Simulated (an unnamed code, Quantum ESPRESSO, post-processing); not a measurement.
# Thickness dependence of 1T-SiSe2, part 5 of 8

Aim: screening, gap and ionisation potential of 1T-SiSe2 against the number of layers.

Quantum ESPRESSO 7.5; plane-wave DFT, PBE, PseudoDojo norm-conserving pseudopotentials; geometry by the unnamed code with PAW datasets.

So far. Step 7 (Bands along a path, 1 layer: no field): Along this path the valence top lies between Γ and M and the conduction bottom at M. Step 13 (Potential by pp.x, 2 layers): The slope in the vacuum is 0.100 eV/Å for an applied 0.10 V/Å, as it should be.

## Step 14: Bands along a path, 2 layers: no field

Contents of n2.f0.bands.in:

```
&control
  prefix = 'n2.f0.bands'
  outdir = './out'
  pseudo_dir = './pseudo'
  calculation = 'bands'
  tefield = .true.
  dipfield = .true.
/
&system
  ibrav = 0
  nat = 6
  ntyp = 2
  ecutwfc = 78
  ecutrho = 312
  occupations = 'smearing'
  smearing = 'fd'
  degauss = 0.004
  edir = 3
  emaxpos = 0.97
  eopreg = 0.04
  eamp = 0.0
  nbnd = 40
/
&electrons
  conv_thr = 1e-07
  mixing_beta = 0.4
  electron_maxstep = 120
  mixing_mode = 'local-TF'
/
ATOMIC_SPECIES
  Se  78.9710  Se.dojo-sr-pbe-0.4.1-standard.upf
  Si  28.0850  Si.dojo-sr-pbe-0.4.1-standard.upf
CELL_PARAMETERS angstrom
  3.47333844839844 -0.00000000000000 0.00000000000000
  -1.73666922419922 3.00799933225427 0.00000000000000
  0.00000000000000 0.00000000000000 23.91609955620000
ATOMIC_POSITIONS crystal
  Se  0.666666666667 0.333333333333 0.314046113176
  Si  0.000000000000 -0.000000000000 0.374147210003
  Se  0.333333333333 0.666666666667 0.434185066644
  Se  0.666666666667 0.333333333333 0.565814944611
  Si  -0.000000000000 0.000000000000 0.625852764785
  Se  0.333333333333 0.666666666667 0.685953900781
K_POINTS crystal_b
4
  0.0000000000 0.0000000000 0.0000000000 12
  0.5000000000 0.0000000000 0.0000000000 12
  0.3333333333 0.3333333333 0.0000000000 12
  0.0000000000 0.0000000000 0.0000000000 1
```

Started as:

```bash
$ cp -r out/n2.f0.save out/n2.f0.bands.save
$ cp out/n2.f0.xml out/n2.f0.bands.xml
$ OMP_NUM_THREADS=1 mpirun -n 4 pw.x -nk 4 -in n2.f0.bands.in > n2.f0.bands.out
```

What it wrote:

```text
[banner, memory and clock lines left out]
Program PWSCF v.7.5 starts

          URL

     Presently no symmetry can be used with electric field

     Atomic positions and unit cell read from directory:
     ./out/n2.f0.bands.save/

     G-vector sticks info

     bravais-lattice index     =            0
     lattice parameter (alat)  =       6.5637  a.u.
     unit-cell volume          =    1686.2105 (a.u.)^3
     number of atoms/cell      =            6
     number of atomic types    =            2
     number of electrons       =        72.00
     number of Kohn-Sham states=           40
     kinetic-energy cutoff     =      78.0000  Ry
     charge density cutoff     =     312.0000  Ry
     Exchange-correlation= PBE
                           (   1   4   3   4   0   0   0)

     celldm(1)=   6.563658  celldm(2)=   0.000000  celldm(3)=   0.000000
     celldm(4)=   0.000000  celldm(5)=   0.000000  celldm(6)=   0.000000

     crystal axes: (cart. coord. in units of alat)
               a(1) = (   1.000000  -0.000000   0.000000 )
               a(2) = (  -0.500000   0.866025   0.000000 )
               a(3) = (   0.000000   0.000000   6.885623 )

     reciprocal axes: (cart. coord. in units 2 pi/alat)
               b(1) = (  1.000000  0.577350 -0.000000 )
               b(2) = (  0.000000  1.154701 -0.000000 )
               b(3) = ( -0.000000 -0.000000  0.145230 )

     PseudoPot. # 1 for Se read from file:
     ./pseudo/Se.dojo-sr-pbe-0.4.1-standard.upf
     Pseudo is Norm-conserving + core correction, Zval = 16.0
     Generated using ONCVPSP code by D. R. Hamann
     Using radial grid of 1214 points,  6 beta functions with:
                l(1) =   0
                l(2) =   0
                l(3) =   1
                l(4) =   1
                l(5) =   2
                l(6) =   2

     PseudoPot. # 2 for Si read from file:
     ./pseudo/Si.dojo-sr-pbe-0.4.1-standard.upf
     Pseudo is Norm-conserving + core correction, Zval =  4.0
     Generated using ONCVPSP code by D. R. Hamann
     Using radial grid of 1510 points,  6 beta functions with:
                l(1) =   0
                l(2) =   0
                l(3) =   1
                l(4) =   1
                l(5) =   2
                l(6) =   2

     atomic species   valence    mass     pseudopotential
     Se               16.00    78.97100     Se( 1.00)
     Si                4.00    28.08500     Si( 1.00)

     No symmetry found

   Cartesian axes

     site n.     atom                  positions (alat units)
         1        Se     tau(   1) = (   0.5000000   0.2886751   2.1624032  )
         2        Si     tau(   2) = (   0.0000000   0.0000000   2.5762367  )
         3        Se     tau(   3) = (  -0.0000000   0.5773503   2.9896347  )
         4        Se     tau(   4) = (   0.5000000   0.2886751   3.8959885  )
         5        Si     tau(   5) = (   0.0000000   0.0000000   4.3093863  )
         6        Se     tau(   6) = (  -0.0000000   0.5773503   4.7232200  )

     number of k points=    37  Fermi-Dirac smearing, width (Ry)=  0.0040
                       cart. coord. in units 2pi/alat
        k(    1) = (   0.0000000   0.0000000   0.0000000), wk =   0.0540541
        k(    2) = (   0.0416667   0.0240563   0.0000000), wk =   0.0540541
        k(    3) = (   0.0833333   0.0481125   0.0000000), wk =   0.0540541
        k(    4) = (   0.1250000   0.0721688   0.0000000), wk =   0.0540541
        k(    5) = (   0.1666667   0.0962250   0.0000000), wk =   0.0540541
        k(    6) = (   0.2083333   0.1202813   0.0000000), wk =   0.0540541
        k(    7) = (   0.2500000   0.1443376   0.0000000), wk =   0.0540541
        k(    8) = (   0.2916667   0.1683938   0.0000000), wk =   0.0540541
        k(    9) = (   0.3333333   0.1924501   0.0000000), wk =   0.0540541
        k(   10) = (   0.3750000   0.2165064   0.0000000), wk =   0.0540541
        k(   11) = (   0.4166667   0.2405626   0.0000000), wk =   0.0540541
        k(   12) = (   0.4583333   0.2646189   0.0000000), wk =   0.0540541
        k(   13) = (   0.5000000   0.2886751   0.0000000), wk =   0.0540541
        k(   14) = (   0.4861111   0.3127314   0.0000000), wk =   0.0540541
        k(   15) = (   0.4722222   0.3367877   0.0000000), wk =   0.0540541
        k(   16) = (   0.4583333   0.3608439   0.0000000), wk =   0.0540541
        k(   17) = (   0.4444444   0.3849002   0.0000000), wk =   0.0540541
        k(   18) = (   0.4305556   0.4089564   0.0000000), wk =   0.0540541
        k(   19) = (   0.4166667   0.4330127   0.0000000), wk =   0.0540541
        k(   20) = (   0.4027778   0.4570690   0.0000000), wk =   0.0540541
        k(   21) = (   0.3888889   0.4811252   0.0000000), wk =   0.0540541
        k(   22) = (   0.3750000   0.5051815   0.0000000), wk =   0.0540541
        k(   23) = (   0.3611111   0.5292377   0.0000000), wk =   0.0540541
        k(   24) = (   0.3472222   0.5532940   0.0000000), wk =   0.0540541
        k(   25) = (   0.3333333   0.5773503   0.0000000), wk =   0.0540541
        k(   26) = (   0.3055556   0.5292377   0.0000000), wk =   0.0540541
        k(   27) = (   0.2777778   0.4811252   0.0000000), wk =   0.0540541
        k(   28) = (   0.2500000   0.4330127   0.0000000), wk =   0.0540541
        k(   29) = (   0.2222222   0.3849002   0.0000000), wk =   0.0540541
        k(   30) = (   0.1944444   0.3367877   0.0000000), wk =   0.0540541
        k(   31) = (   0.1666667   0.2886751   0.0000000), wk =   0.0540541
        k(   32) = (   0.1388889   0.2405626   0.0000000), wk =   0.0540541
        k(   33) = (   0.1111111   0.1924501   0.0000000), wk =   0.0540541
        k(   34) = (   0.0833333   0.1443376   0.0000000), wk =   0.0540541
        k(   35) = (   0.0555556   0.0962250   0.0000000), wk =   0.0540541
        k(   36) = (   0.0277778   0.0481125   0.0000000), wk =   0.0540541
        k(   37) = (   0.0000000   0.0000000   0.0000000), wk =   0.0540541

     Dense  grid:   156987 G-vectors     FFT dimensions: (  40,  40, 256)

     The potential is recalculated from file :
     ./out/n2.f0.bands.save/charge-density

     Adding external electric field

     Computed dipole along edir(3) :
        Dipole                0.0000 Ry au,          0.0001 Debye
        Dipole field          0.0000 Ry au,

        Potential amp.       -0.0000 Ry
        Total length         43.3871 bohr

     Starting wfcs are   44 randomized atomic wfcs

     Band Structure Calculation
     Davidson diagonalization with overlap

     ethr =  1.39E-10,  avg # of iterations = 48.2

     End of band structure calculation

          k = 0.0000 0.0000 0.0000 ( 19609 PWs)   bands (ev):

[...]
-6.4365  -6.4037  -3.9371  -3.7437  -2.6489  -2.5242  -1.6979  -1.6294
     0.0107   0.2199   0.4489   0.7047   3.3610   3.4116   6.4950   6.6500

          k = 0.4028 0.4571 0.0000 ( 19578 PWs)   bands (ev):

   -45.5446 -45.5444 -45.5434 -45.5432 -45.5269 -45.5265 -45.5257 -45.5253
   -45.4942 -45.4940 -45.4938 -45.4936 -45.4773 -45.4771 -45.4734 -45.4731
   -45.4730 -45.4726 -45.4554 -45.4550 -10.9329 -10.8936 -10.5915 -10.5718
    -6.4507  -6.4338  -3.8400  -3.6456  -2.8800  -2.7296  -1.8623  -1.8352
    -0.1111   0.2231   0.4273   0.7214   3.4372   3.6295   6.6386   6.6447

          k = 0.3889 0.4811 0.0000 ( 19592 PWs)   bands (ev):

   -45.5445 -45.5443 -45.5435 -45.5433 -45.5268 -45.5264 -45.5258 -45.5254
   -45.4942 -45.4940 -45.4939 -45.4937 -45.4773 -45.4771 -45.4734 -45.4731
   -45.4730 -45.4727 -45.4554 -45.4550 -10.8731 -10.8377 -10.5683 -10.5525
    -6.4725  -6.4712  -3.7303  -3.5342  -3.0691  -2.8948  -2.1123  -2.0165
    -0.1698   0.2276   0.4241   0.7287   3.4442   3.7871   6.5406   6.7668

          k = 0.3750 0.5052 0.0000 ( 19603 PWs)   bands (ev):

   -45.5444 -45.5442 -45.5436 -45.5434 -45.5267 -45.5263 -45.5260 -45.5255
   -45.4942 -45.4940 -45.4939 -45.4937 -45.4772 -45.4771 -45.4734 -45.4732
   -45.4730 -45.4728 -45.4554 -45.4549 -10.8100 -10.7793 -10.5537 -10.5427
    -6.5126  -6.5002  -3.6103  -3.4112  -3.2099  -3.0148  -2.3636  -2.2267
    -0.1721   0.2207   0.4395   0.7231   3.4102   3.8835   6.4991   6.8195

          k = 0.3611 0.5292 0.0000 ( 19575 PWs)   bands (ev):

   -45.5442 -45.5440 -45.5437 -45.5435 -45.5266 -45.5261 -45.5260 -45.5256
   -45.4942 -45.4940 -45.4939 -45.4937 -45.4772 -45.4770 -45.4734 -45.4732
   -45.4729 -45.4728 -45.4554 -45.4549 -10.7455 -10.7205 -10.5520 -10.5470
    -6.5522  -6.5295  -3.4860  -3.3012  -3.2800  -3.0883  -2.5995  -2.4435
    -0.1311   0.1880   0.4772   0.7011   3.3639   3.9295   6.5171   6.8358

          k = 0.3472 0.5533 0.0000 ( 19567 PWs)   bands (ev):

   -45.5441 -45.5439 -45.5438 -45.5436 -45.5264 -45.5261 -45.5260 -45.5257
   -45.4942 -45.4940 -45.4939 -45.4938 -45.4772 -45.4770 -45.4734 -45.4732
   -45.4729 -45.4728 -45.4554 -45.4549 -10.6822 -10.6643 -10.5693 -10.5674
    -6.5821  -6.5533  -3.3753  -3.3408  -3.1589  -3.1177  -2.7929  -2.6364
    -0.0588   0.1251   0.5332   0.6603   3.3271   3.9433   6.5874   6.7982

          k = 0.3333 0.5774 0.0000 ( 19563 PWs)   bands (ev):

   -45.5440 -45.5439 -45.5438 -45.5437 -45.5264 -45.5262 -45.5259 -45.5257
   -45.4942 -45.4940 -45.4938 -45.4938 -45.4772 -45.4770 -45.4733 -45.4732
   -45.4729 -45.4728 -45.4554 -45.4549 -10.6304 -10.6302 -10.5966 -10.5962
    -6.5939  -6.5632  -3.3363  -3.3363  -3.1089  -3.1089  -2.8775  -2.7293
     0.0350   0.0350   0.5999   0.6000   3.3131   3.9442   6.6982   6.6983

          k = 0.3056 0.5292 0.0000 ( 19575 PWs)   bands (ev):

   -45.5442 -45.5440 -45.5437 -45.5435 -45.5265 -45.5261 -45.5261 -45.5256
   -45.4942 -45.4940 -45.4939 -45.4937 -45.4772 -45.4771 -45.4734 -45.4732
   -45.4729 -45.4728 -45.4554 -45.4549 -10.7892 -10.7616 -10.5236 -10.5142
    -6.5349  -6.5097  -3.5295  -3.3394  -3.2033  -2.9988  -2.6477  -2.4818
    -0.1998   0.2440   0.4444   0.7389   3.3720   3.9614   6.3959   6.9763

          k = 0.2778 0.4811 0.0000 ( 19571 PWs)   bands (ev):

   -45.5444 -45.5442 -45.5436 -45.5434 -45.5267 -45.5263 -45.5259 -45.5255
   -45.4942 -45.4940 -45.4939 -45.4937 -45.4773 -45.4771 -45.4734 -45.4731
   -45.4729 -45.4727 -45.4554 -45.4550 -11.0543 -11.0110 -10.4878 -10.4540
    -6.3445  -6.3294  -3.6936  -3.5269  -2.9786  -2.8180  -2.2533  -2.0782
    -0.4411   0.1666   0.5583   0.8501   3.5325   4.0314   6.1230   6.8314

          k = 0.2500 0.4330 0.0000 ( 19603 PWs)   bands (ev):

   -45.5446 -45.5444 -45.5436 -45.5434 -45.5270 -45.5265 -45.5259 -45.5255
   -45.4942 -45.4940 -45.4938 -45.4936 -45.4773 -45.4772 -45.4734 -45.4731
   -45.4729 -45.4727 -45.4555 -45.4551 -11.3870 -11.3318 -10.5120 -10.4508
    -6.0327  -6.0238  -3.6992  -3.5601  -2.7005  -2.6454  -1.8103  -1.6279
    -0.5872  -0.0257   0.8012   0.9017   3.7504   4.1387   5.9802   6.5059

          k = 0.2222 0.3849 0.0000 ( 19605 PWs)   bands (ev):

   -45.5448 -45.5446 -45.5436 -45.5435 -45.5271 -45.5267 -45.5260 -45.5255
   -45.4941 -45.4940 -45.4938 -45.4935 -45.4775 -45.4773 -45.4733 -45.4730
   -45.4729 -45.4726 -45.4556 -45.4552 -11.7509 -11.6876 -10.5971 -10.5085
    -5.6371  -5.6229  -3.5296  -3.4161  -2.5481  -2.4309  -1.3475  -1.1535
    -0.5418  -0.1221   0.8814   1.0101   3.9766   4.2468   5.9893   6.2878

          k = 0.1944 0.3368 0.0000 ( 19601 PWs)   bands (ev):

   -45.5449 -45.5447 -45.5438 -45.5436 -45.5273 -45.5268 -45.5261 -45.5257
   -45.4940 -45.4939 -45.4937 -45.4935 -45.4776 -45.4774 -45.4733 -45.4730
   -45.4728 -45.4725 -45.4557 -45.4553 -12.1153 -12.0469 -10.7309 -10.6178
    -5.2186  -5.1732  -3.1955  -3.1006  -2.5006  -2.2109  -0.8928  -0.6765
    -0.2909  -0.0481   0.8072   1.1554   4.1743   4.3300   6.1044   6.1932

          k = 0.1667 0.2887 0.0000 ( 19617 PWs)   bands (ev):

   -45.5450 -45.5449 -45.5440 -45.5438 -45.5274 -45.5269 -45.5263 -45.5259
   -45.4940 -45.4938 -45.4936 -45.4934 -45.4777 -45.4775 -45.4732 -45.4729
   -45.4728 -45.4725 -45.4559 -45.4555 -12.4583 -12.3867 -10.8935 -10.7603
    -4.8668  -4.7401  -2.7276  -2.6330  -2.3615  -2.0093  -0.4906  -0.2217
     0.0873   0.2022   0.7307   1.2302   4.3349   4.3922   6.1847   6.2073

          k = 0.1389 0.2406 0.0000 ( 19577 PWs)   bands (ev):

   -45.5451 -45.5449 -45.5442 -45.5440 -45.5274 -45.5270 -45.5265 -45.5261
   -45.4938 -45.4937 -45.4936 -45.4934 -45.4779 -45.4777 -45.4731 -45.4729
   -45.4726 -45.4724 -45.4561 -45.4556 -12.7651 -12.6915 -11.0641 -10.9153
    -4.6694  -4.4037  -2.1849  -2.0406  -1.9664  -1.7169  -0.2225   0.1847
     0.5002   0.5533   0.7436   1.2529   4.4633   4.4815   6.1832   6.1897

          k = 0.1111 0.1925 0.0000 ( 19573 PWs)   bands (ev):

   -45.5451 -45.5450 -45.5445 -45.5443 -45.5275 -45.5270 -45.5268 -45.5264
   -45.4938 -45.4936 -45.4935 -45.4933 -45.4780 -45.4778 -45.4730 -45.4728
   -45.4726 -45.4724 -45.4562 -45.4558 -13.0257 -12.9508 -11.2248 -11.0646
    -4.6263  -4.2134  -1.5719  -1.3585  -1.3272  -1.2432  -0.1437   0.5066
     0.8598   0.9072   0.9217   1.2655   4.5771   4.6427   6.0836   6.1305

          k = 0.0833 0.1443 0.0000 ( 19567 PWs)   bands (ev):

   -45.5451 -45.5450 -45.5447 -45.5446 -45.5275 -45.5271 -45.5270 -45.5266
   -45.4937 -45.4936 -45.4934 -45.4933 -45.4782 -45.4780 -45.4729 -45.4728
   -45.4725 -45.4724 -45.4564 -45.4559 -13.2337 -13.1581 -11.3620 -11.1937
    -4.6654  -4.1446  -0.8737  -0.6517  -0.6105  -0.5759  -0.1329   0.6975
     1.1003   1.1881   1.1908   1.3208   4.7313   4.7725   5.9436   5.9956

          k = 0.0556 0.0962 0.0000 ( 19593 PWs)   bands (ev):

   -45.5452 -45.5450 -45.5450 -45.5448 -45.5275 -45.5273 -45.5271 -45.5269
   -45.4936 -45.4935 -45.4933 -45.4932 -45.4783 -45.4781 -45.4728 -45.4728
   -45.4724 -45.4723 -45.4565 -45.4561 -13.3848 -13.3088 -11.4661 -11.2925
    -4.7247  -4.1385  -0.4360   0.0403   0.0560   0.1635   0.2414   0.7680
     1.2754   1.3470   1.3725   1.4187   4.6073   4.8007   5.7787   5.8368

          k = 0.0278 0.0481 0.0000 ( 19599 PWs)   bands (ev):

   -45.5452 -45.5451 -45.5450 -45.5449 -45.5275 -45.5274 -45.5271 -45.5270
   -45.4935 -45.4935 -45.4932 -45.4932 -45.4784 -45.4781 -45.4728 -45.4728
   -45.4723 -45.4723 -45.4566 -45.4561 -13.4765 -13.4002 -11.5309 -11.3543
    -4.7702  -4.1501  -0.4179   0.6339   0.7318   0.8087   0.8448   0.8591
     1.3586   1.3842   1.4265   1.4500   4.1425   4.5874   5.4662   5.4986

          k = 0.0000 0.0000 0.0000 ( 19609 PWs)   bands (ev):

   -45.5452 -45.5452 -45.5450 -45.5450 -45.5275 -45.5275 -45.5270 -45.5270
   -45.4935 -45.4935 -45.4932 -45.4932 -45.4784 -45.4782 -45.4728 -45.4728
   -45.4723 -45.4723 -45.4566 -45.4562 -13.5072 -13.4308 -11.5529 -11.3753
    -4.7869  -4.1563  -0.4265   0.7190   1.1378   1.1378   1.1684   1.1684
     1.3135   1.3135   1.3571   1.3571   3.8863   4.4095   5.2504   5.2930

     XML data file, pseudopotentials, collected wavefunctions

```

Numbers from this step:

| Item | Value |
| --- | --- |
| dipole along the normal | 2.08e-5 e·Å |
| valence top, on the run's zero | 1.697 eV |
| conduction bottom, on the run's zero | 2.090 eV |
| gap by band count | 0.3924 eV |

Band numbers count within the set of bands kept for display. Electronic bands along the path, in eV, zero at the highest filled level of the SCF mesh; v1 is the highest filled band, c1 the lowest empty one:

| point | v4 | v3 | v2 | v1 | c1 | c2 | c3 | c4 |
| --- | --- | --- | --- | --- | --- | --- | --- | --- |
| Γ | -0.37 | -0.37 | -0.33 | -0.33 | 2.20 | 2.72 | 3.56 | 3.61 |
| M | -1.49 | -1.24 | -0.76 | -0.61 | 0.40 | 0.56 | 4.04 | 4.22 |
| K | -1.65 | -1.65 | -1.09 | -1.09 | 1.63 | 2.26 | 5.01 | 5.01 |
| Γ | -0.37 | -0.37 | -0.33 | -0.33 | 2.20 | 2.72 | 3.56 | 3.61 |

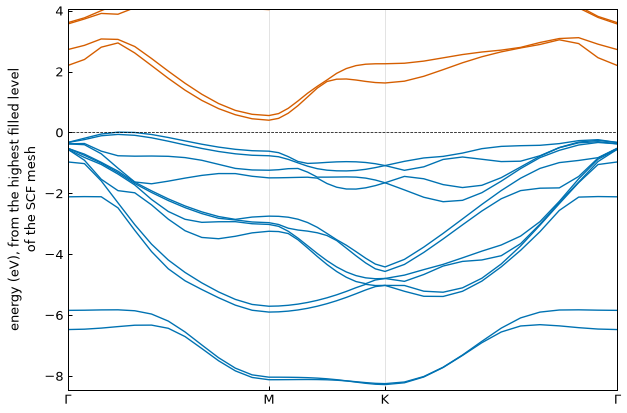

Electronic bands along the path; lines of filled and empty bands in two colours.

Along this path the valence top lies between Γ and M and the conduction bottom at M.

## Step 15: Polarisability from the dipole between 0 and 0.1 V/A, 2 layers

Numbers from this step:

* polarisability a cell: 8.704 Å³
* sheet polarisability 4πα/A: 10.47 Å

Change of the potential energy, second field less first against z:

| z (Å) | change of the potential energy, second field less first (eV) |
| --- | --- |
| 0.0 | -0.336 |
| 2.5 | -0.422 |
| 5.0 | -0.174 |
| 7.5 | -0.0389 |
| 10.0 | -0.0282 |
| 12.5 | 0.0154 |
| 15.0 | 0.0332 |
| 17.5 | 0.0623 |
| 20.0 | 0.281 |
| 22.5 | 0.531 |

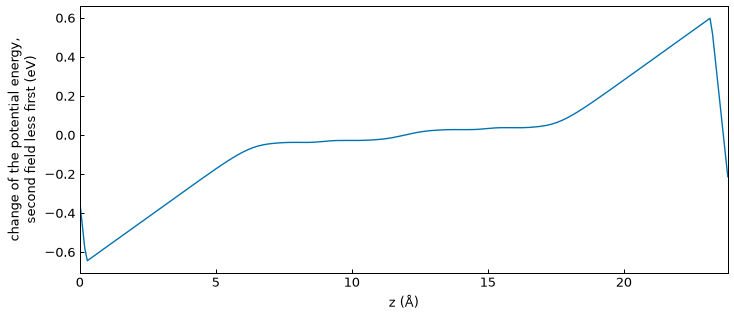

Change of the potential energy, second field less first, plotted against z.

(Continued in part 6 of 8.)

[Logs are printed without paths, hosts, clocks, repeated set-up lines and the standing remarks that a program may print on its own settings, such as how far it seeks lower states.]

[Hosts, paths, dates, database ids (printed as entryN), source tags and the programs' standing remarks are cut or masked in the printed files.]

[Maps of the electrostatic potential energy from the unnamed code leave out the sawtooth potential of an applied field or a dipole correction, so their vacuum need not be flat; planar profiles and work functions include it.]
